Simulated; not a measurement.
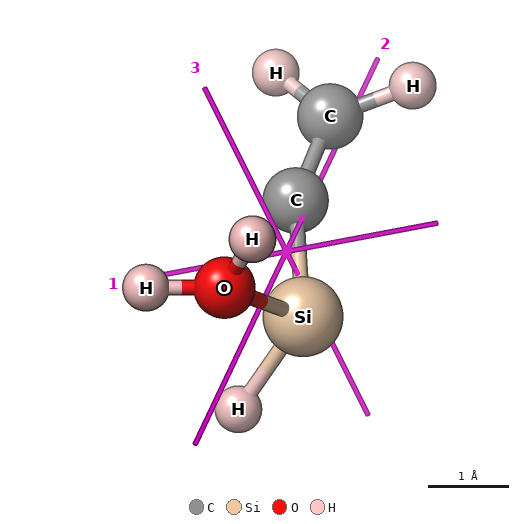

The three principal axes of inertia are drawn and numbered. Atoms fade into the background with distance from the viewer. State: charge +1, singlet. The geometry was computed by an optimisation with PBE-D4/def2-SVP. No frequency run is at hand to confirm it as a minimum. Masses are those of the most abundant isotopes; constants are for the rigid equilibrium geometry.

> Which line is the a axis (least moment of inertia), which b and which c?

a is line 2, b is line 3, c is line 1; the moments are 34.9, 164, 190 u Å².

> What kind of rotor is it, and what are its rotational constants in GHz?

An asymmetric top (C1): A = 14.5, B = 3.07, C = 2.66 GHz. Ray's parameter κ is −0.93, close to the prolate limit.

The run behind this (9 atoms in its input) took 26 s (wall time) on 2 threads of Intel Xeon Platinum 8259CL. The host was shared, so the time is rough. The program was a development build.
